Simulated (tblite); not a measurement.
# Geometry relaxation, with input and output: C₅H₁₁GeNO₂ (part 1 of 4)

The run: geometry relaxation of C₅H₁₁GeNO₂, SMILES C[C](=O)[GeH2][C](=O)N(C)C. Method and program: GFN2-xTB geometry optimisation, gas phase (tblite 0.8.0).

It belongs to a series of runs on one base structure; here: H on Ge replaced by CONMe2.

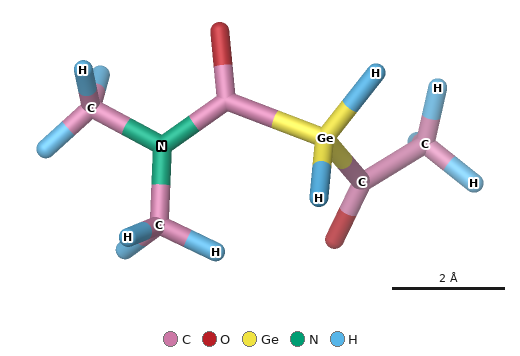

**Figure 1.** The structure as given in the input (stick view, seen at a tilt). Sticks mark near contacts. Bond lengths as drawn: C–C 1.49 Å, C–Ge 1.92 to 1.93 Å, C–H 1.09 to 1.13 Å, C–N 1.41 to 1.48 Å, C–O 1.23 to 1.26 Å and Ge–H 1.55 to 1.57 Å.

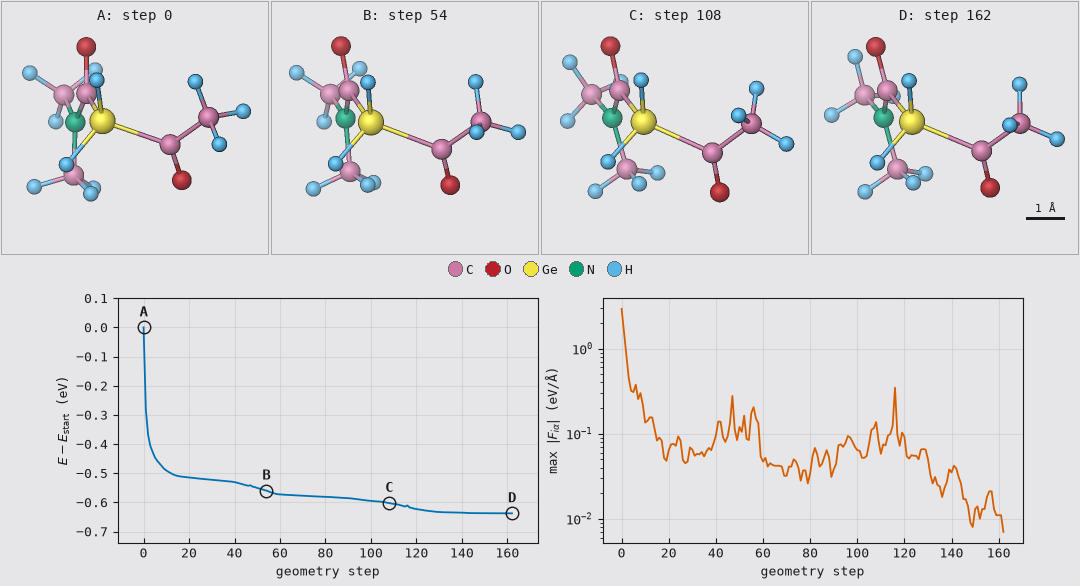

**Figure 2.** Frames of the relaxation (ball-and-stick view, seen at a tilt) above the curves, on which the letters mark them (steps are counted from 0).

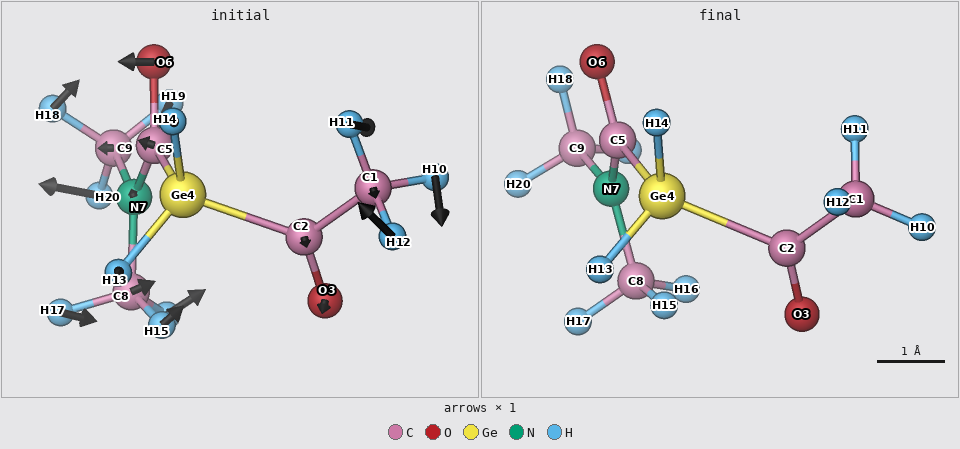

**Figure 3.** Before (left) and after (right) the relaxation, at one scale (ball-and-stick view, seen at a tilt). The black arrows give the displacements, at true length. After 162 geometry steps the energy has fallen by 0.637 eV. Largest force component: 2.9 eV/Å at the start, 0.007 eV/Å at the end. H20 moves most after the best rigid fit: 1.05 Å. Largest moves by element: H 1.05 Å, O 0.57 Å, C 0.41 Å, N 0.13 Å, Ge 0.05 Å. Among the contacts that change: C2–Ge4 1.927 → 2.028 Å, Ge4–C5 1.924 → 2.018 Å, C5–N7 1.406 → 1.338 Å, Ge4–H14 1.567 → 1.507 Å. Among the angles that change: C2–Ge4–C5 106.7° → 116.7°, H19–C9–H20 114.7° → 109.0°, C2–C1–H11 114.0° → 108.6°. (Atoms are counted from 1 in the order of the input.)

These pictures come from the run below.

The input
```
{"job": {"kind": "relax", "xc": "GFN2-xTB", "basis": "xTB"}, "charge": 0, "multiplicity": 1}
C     -3.368300    -0.550700     0.134000
C     -2.100300    -0.198400    -0.558700
O     -1.740500    -0.824200    -1.555600
Ge    -1.032700     1.221800     0.188600
C      0.557600     0.404400     0.898600
O      0.623700     0.260700     2.145900
N      1.639300    -0.028300     0.111000
C      1.743000     0.054100    -1.306300
C      2.785900    -0.633600     0.823300
H     -3.514700    -1.646300     0.218500
H     -3.490000    -0.069000     1.125200
H     -4.175500    -0.203900    -0.583400
H     -0.638400     2.242700    -0.908400
H     -1.804900     1.967800     1.329400
H      0.771700     0.299300    -1.804900
H      2.120900    -0.913700    -1.719100
H      2.520900     0.808800    -1.554600
H      3.147600     0.201900     1.477900
H      2.390900    -1.448200     1.435400
H      3.558700    -0.934500     0.100100
```

The first line tells a small driver script what to run in tblite; the rest is the geometry in Å.

Command:
```bash
OMP_NUM_THREADS=1 python <driver script> task.json out
```

What the program printed
```
step      E/eV     max force
  0    -795.91435    3.519
  1    -796.19635    2.007
  2    -796.28334    1.165
  3    -796.32126    0.515
  4    -796.34161    0.422
  5    -796.36011    0.415
  6    -796.37158    0.379
  7    -796.38067    0.268
  8    -796.38983    0.309
  9    -796.39895    0.221
 10    -796.40477    0.170
 11    -796.40977    0.155
 12    -796.41425    0.175
 13    -796.41835    0.161
 14    -796.42144    0.130
 15    -796.42360    0.097
 16    -796.42516    0.094
 17    -796.42632    0.084
 18    -796.42714    0.059
 19    -796.42788    0.058
 20    -796.42871    0.075
 21    -796.42966    0.088
 22    -796.43060    0.081
 23    -796.43146    0.081
 24    -796.43229    0.099
 25    -796.43311    0.095
 26    -796.43382    0.065
 27    -796.43441    0.051
 28    -796.43499    0.055
 29    -796.43566    0.074
 30    -796.43642    0.083
 31    -796.43718    0.065
 32    -796.43789    0.065
 33    -796.43863    0.075
 34    -796.43941    0.071
 35    -796.44017    0.063
 36    -796.44084    0.067
 37    -796.44150    0.072
 38    -796.44232    0.079
 39    -796.44341    0.096
 40    -796.44482    0.107
 41    -796.44654    0.143
 42    -796.44859    0.149
 43    -796.45091    0.109
 44    -796.45322    0.112
 45    -796.45535    0.098
 46    -796.45708    0.140
 47    -796.45567    0.307
 48    -796.46040    0.130
 49    -796.46202    0.091
 50    -796.46500    0.127
 51    -796.46694    0.135
 52    -796.46903    0.167
 53    -796.47168    0.123
 54    -796.47387    0.096
 55    -796.47667    0.184
 56    -796.47993    0.223
 57    -796.48232    0.180
 58    -796.48464    0.187
 59    -796.48629    0.069
 60    -796.48693    0.053
 61    -796.48753    0.062
 62    -796.48802    0.044
 63    -796.48846    0.047
 64    -796.48885    0.045
 65    -796.48932    0.047
 66    -796.48986    0.053
 67    -796.49037    0.048
 68    -796.49077    0.054
 69    -796.49109    0.049
 70    -796.49144    0.034
 71    -796.49186    0.052
 72    -796.49234    0.061
 73    -796.49278    0.055
 74    -796.49318    0.054
 75    -796.49351    0.043
 76    -796.49395    0.041
 77    -796.49421    0.045
 78    -796.49452    0.042
 79    -796.49474    0.034
 80    -796.49501    0.040
 81    -796.49539    0.068
 82    -796.49589    0.081
 83    -796.49643    0.064
 84    -796.49694    0.043
 85    -796.49747    0.047
 86    -796.49805    0.069
 87    -796.49851    0.086
 88    -796.49903    0.065
 89    -796.49943    0.038
 90    -796.49993    0.049
 91    -796.50036    0.062
 92    -796.50129    0.082
 93    -796.50223    0.084
 94    -796.50331    0.070
 95    -796.50435    0.080
 96    -796.50553    0.107
 97    -796.50632    0.109
 98    -796.50755    0.086
 99    -796.50834    0.088
100    -796.50920    0.072
101    -796.50965    0.084
102    -796.51053    0.059
103    -796.51107    0.062
104    -796.51156    0.063
105    -796.51232    0.094
106    -796.51353    0.130
107    -796.51539    0.147
108    -796.51644    0.151
109    -796.51827    0.106
110    -796.51945    0.072
111    -796.52074    0.087
112    -796.52176    0.078
113    -796.52405    0.112
114    -796.52657    0.123
115    -796.52862    0.131
116    -796.52480    0.351
117    -796.53187    0.128
118    -796.53321    0.087
119    -796.53598    0.116
120    -796.53681    0.101
121    -796.53861    0.068
122    -796.53957    0.069
123    -796.54109    0.076
124    -796.54225    0.063
125    -796.54323    0.058
126    -796.54407    0.052
127    -796.54503    0.065
128    -796.54606    0.069
129    -796.54685    0.067
130    -796.54737    0.053
131    -796.54775    0.036
132    -796.54810    0.030
133    -796.54835    0.034
134    -796.54855    0.029
135    -796.54871    0.027
136    -796.54884    0.021
137    -796.54897    0.024
138    -796.54909    0.028
139    -796.54927    0.039
140    -796.54954    0.040
141    -796.54995    0.043
142    -796.55042    0.050
143    -796.55081    0.038
144    -796.55101    0.035
145    -796.55113    0.019
146    -796.55121    0.024
147    -796.55127    0.017
148    -796.55130    0.010
149    -796.55132    0.010
150    -796.55134    0.015
151    -796.55137    0.017
152    -796.55141    0.014
153    -796.55146    0.013
154    -796.55151    0.015
155    -796.55155    0.018
156    -796.55161    0.021
157    -796.55166    0.023
158    -796.55171    0.015
159    -796.55175    0.014
160    -796.55178    0.012
161    -796.55180    0.011
162    -796.55183    0.009
```

Trajectory as extended XYZ (Å, eV, eV/Å), 41 of the 163 frames kept, from step=0 to step=162
```
20
Properties=species:S:1:pos:R:3:forces:R:3 step=0 energy=-795.91435
C    -3.3683   -0.5507    0.1340   -1.2710  -0.1650  -0.2980
C    -2.1003   -0.1984   -0.5587   -0.3330  -1.6800  -1.4330
O    -1.7405   -0.8242   -1.5556   -0.1590   0.8580   1.1250
Ge   -1.0327    1.2218    0.1886   -0.1040   1.7940  -0.0150
C     0.5576    0.4044    0.8986    2.9340  -1.3540   1.3930
O     0.6237    0.2607    2.1459   -0.1460   0.2260  -2.2860
N     1.6393   -0.0283    0.1110   -1.5220   0.0630   1.6600
C     1.7430    0.0541   -1.3063    0.1430  -0.0130  -0.9100
C     2.7859   -0.6336    0.8233   -0.6130   1.4100   0.0230
H    -3.5147   -1.6463    0.2185    0.1970   0.5710  -0.0210
H    -3.4900   -0.0690    1.1252    0.1220  -0.2130  -0.6730
H    -4.1755   -0.2039   -0.5834    0.6220  -0.2190   0.9320
H    -0.6384    2.2427   -0.9084   -0.1880  -0.2290   0.2970
H    -1.8049    1.9678    1.3294    0.4500  -0.3990  -0.5410
H     0.7717    0.2993   -1.8049    0.7500  -0.1480   0.4870
H     2.1209   -0.9137   -1.7191   -0.4710   0.5180   0.2500
H     2.5209    0.8088   -1.5546   -0.4860  -0.1340  -0.1320
H     3.1476    0.2019    1.4779    0.1120  -0.9830  -0.2440
H     2.3909   -1.4482    1.4354    0.4050   0.0620  -0.0740
H     3.5587   -0.9345    0.1001   -0.4420   0.0340   0.4590
20
Properties=species:S:1:pos:R:3:forces:R:3 step=4 energy=-796.34161
C    -3.4011   -0.5622    0.1236    0.0330  -0.0370  -0.1490
C    -2.1251   -0.2254   -0.5737    0.0820   0.1210  -0.0490
O    -1.7311   -0.8183   -1.5492    0.0420  -0.0330   0.0290
Ge   -1.0235    1.2718    0.1838    0.1090  -0.1870  -0.1400
C     0.6168    0.3890    0.9061    0.0740   0.0770  -0.1310
O     0.6338    0.2548    2.1212    0.1910  -0.0890  -0.0680
N     1.6219   -0.0441    0.1211   -0.2730   0.0300   0.3200
C     1.7448    0.0568   -1.3061    0.0150   0.0230  -0.0610
C     2.7595   -0.6010    0.8219    0.0440   0.0580   0.1420
H    -3.5116   -1.6351    0.2202   -0.0610  -0.1830   0.0220
H    -3.4842   -0.0772    1.0926    0.0340   0.0290  -0.0330
H    -4.1742   -0.2049   -0.5503   -0.3020   0.0530   0.0870
H    -0.6509    2.2438   -0.9018   -0.1040   0.1890  -0.0890
H    -1.7798    1.9521    1.3033    0.1790  -0.0110  -0.0980
H     0.7973    0.2959   -1.7851   -0.0730   0.0500   0.1050
H     2.0963   -0.8969   -1.7068   -0.1250  -0.0500   0.0120
H     2.4972    0.8086   -1.5617   -0.0640   0.1370  -0.0700
H     3.1640    0.1679    1.4818    0.1290  -0.0910   0.1200
H     2.4188   -1.4378    1.4295    0.1090  -0.0700   0.0990
H     3.5261   -0.9270    0.1266   -0.0380  -0.0130  -0.0500
20
Properties=species:S:1:pos:R:3:forces:R:3 step=8 energy=-796.38983
C    -3.4109   -0.5703    0.1036   -0.0120   0.0340   0.0460
C    -2.1273   -0.2197   -0.5879   -0.0970  -0.1730  -0.1550
O    -1.7161   -0.8259   -1.5492   -0.0140  -0.0120   0.0170
Ge   -1.0035    1.2609    0.1558   -0.0250   0.1000  -0.0370
C     0.6264    0.4006    0.9054    0.0510  -0.1110   0.1620
O     0.6620    0.2443    2.1165   -0.1280   0.1390   0.0480
N     1.6180   -0.0505    0.1326    0.3000   0.0340  -0.0670
C     1.7408    0.0628   -1.2989   -0.0590   0.0060   0.0410
C     2.7613   -0.5981    0.8402    0.1040  -0.1420  -0.0490
H    -3.5198   -1.6510    0.2188    0.0080   0.1410  -0.0990
H    -3.4743   -0.0787    1.0732    0.0460  -0.0380   0.0050
H    -4.2241   -0.2014   -0.5232   -0.0200  -0.0740   0.0190
H    -0.6756    2.2776   -0.9158   -0.0660   0.0250  -0.0240
H    -1.7381    1.9463    1.2782    0.0740   0.0210  -0.0110
H     0.7849    0.3059   -1.7604   -0.0920   0.0290   0.0860
H     2.0679   -0.9000   -1.7010   -0.0240   0.0690  -0.0200
H     2.4772    0.8295   -1.5718   -0.0610  -0.0610   0.0360
H     3.1921    0.1504    1.5087   -0.0240  -0.0020  -0.0160
H     2.4451   -1.4472    1.4484   -0.0040   0.0150   0.0210
H     3.5089   -0.9247    0.1239    0.0400   0.0000  -0.0050
20
Properties=species:S:1:pos:R:3:forces:R:3 step=12 energy=-796.41425
C    -3.4192   -0.5664    0.0929    0.0100   0.0040  -0.0390
C    -2.1407   -0.2296   -0.6144    0.0460   0.1160   0.0480
O    -1.7126   -0.8461   -1.5589   -0.1080  -0.0940  -0.0590
Ge   -0.9933    1.2594    0.1299    0.0250  -0.0680   0.0090
C     0.6440    0.3914    0.9166   -0.0380   0.1060  -0.0980
O     0.6553    0.2640    2.1286   -0.0260   0.0220   0.0110
N     1.6501   -0.0412    0.1475   -0.1560   0.0010   0.0800
C     1.7269    0.0672   -1.2868    0.0010   0.0000   0.0440
C     2.7846   -0.6141    0.8473   -0.0130   0.0810  -0.0080
H    -3.5249   -1.6431    0.1985    0.0060  -0.0650  -0.0200
H    -3.4570   -0.0851    1.0677    0.0380  -0.0030   0.0090
H    -4.2593   -0.2123   -0.5047    0.0430   0.0410  -0.0330
H    -0.7045    2.3051   -0.9321   -0.0160  -0.0350  -0.0110
H    -1.6988    1.9508    1.2648   -0.0010   0.0230   0.0300
H     0.7575    0.3173   -1.7217   -0.0040  -0.0180   0.1310
H     2.0452   -0.8900   -1.7047   -0.0340   0.0060  -0.0180
H     2.4548    0.8329   -1.5737   -0.0040   0.0100  -0.0230
H     3.2073    0.1358    1.5194    0.0940  -0.0300  -0.0200
H     2.4593   -1.4548    1.4632    0.0170  -0.0230  -0.0790
H     3.5201   -0.9306    0.1173    0.1220  -0.0740   0.0470
20
Properties=species:S:1:pos:R:3:forces:R:3 step=16 energy=-796.42516
C    -3.4188   -0.5644    0.0862    0.0070  -0.0180   0.0270
C    -2.1430   -0.2286   -0.6266   -0.0250  -0.0900  -0.0050
O    -1.7338   -0.8645   -1.5676   -0.0060   0.0670  -0.0150
Ge   -0.9887    1.2549    0.1209   -0.0540   0.0230  -0.0120
C     0.6452    0.4033    0.9181    0.0270  -0.0030   0.0420
O     0.6426    0.2826    2.1314    0.0040   0.0360  -0.0170
N     1.6529   -0.0399    0.1590    0.0740  -0.0160  -0.0320
C     1.7201    0.0697   -1.2733   -0.0100   0.0070  -0.0260
C     2.7955   -0.6142    0.8462    0.0190  -0.0340   0.0310
H    -3.5242   -1.6445    0.1828    0.0140   0.0120  -0.0130
H    -3.4424   -0.0905    1.0655   -0.0100  -0.0120  -0.0020
H    -4.2636   -0.2085   -0.5038    0.0520   0.0620  -0.0100
H    -0.7205    2.3074   -0.9410    0.0090  -0.0380  -0.0170
H    -1.6810    1.9551    1.2629   -0.0100  -0.0310  -0.0150
H     0.7412    0.3199   -1.6798   -0.0480   0.0160   0.0020
H     2.0280   -0.8831   -1.7078   -0.0250  -0.0300   0.0330
H     2.4425    0.8344   -1.5762   -0.0070   0.0270   0.0160
H     3.2318    0.1252    1.5196    0.0410   0.0140   0.0070
H     2.4692   -1.4602    1.4531    0.0090  -0.0250   0.0010
H     3.5419   -0.9435    0.1271   -0.0600   0.0320   0.0040
20
Properties=species:S:1:pos:R:3:forces:R:3 step=20 energy=-796.42871
C    -3.4178   -0.5671    0.0870    0.0110   0.0020  -0.0140
C    -2.1451   -0.2370   -0.6283    0.0370   0.0640   0.0070
O    -1.7420   -0.8608   -1.5786    0.0010  -0.0030  -0.0430
Ge   -0.9934    1.2522    0.1160    0.0560  -0.0410   0.0110
C     0.6505    0.4084    0.9189   -0.0130   0.0090  -0.0270
O     0.6417    0.2958    2.1321    0.0350   0.0170   0.0300
N     1.6605   -0.0391    0.1627   -0.0450   0.0430   0.0410
C     1.7154    0.0713   -1.2712   -0.0090  -0.0070   0.0360
C     2.8014   -0.6168    0.8516   -0.0120   0.0210  -0.0180
H    -3.5240   -1.6463    0.1756   -0.0510  -0.0170   0.0000
H    -3.4393   -0.0950    1.0664    0.0010  -0.0230   0.0210
H    -4.2538   -0.1941   -0.5052    0.0190   0.0100   0.0060
H    -0.7243    2.3003   -0.9491   -0.0030  -0.0220  -0.0230
H    -1.6791    1.9508    1.2606   -0.0300  -0.0130  -0.0020
H     0.7291    0.3232   -1.6640    0.0340  -0.0070   0.0010
H     2.0163   -0.8855   -1.7030   -0.0130   0.0180  -0.0020
H     2.4354    0.8392   -1.5752   -0.0280  -0.0240  -0.0130
H     3.2478    0.1220    1.5210   -0.0190  -0.0280   0.0080
H     2.4747   -1.4675    1.4515    0.0090   0.0120   0.0300
H     3.5409   -0.9434    0.1281    0.0190  -0.0100  -0.0510
```

The GFN2-xTB geometry optimisation behind this (20 atoms in its input) took 2.3 s (wall time) on one thread of Arm Neoverse N1, with a peak memory of 0.18 GiB. The host was shared, so the time is rough.
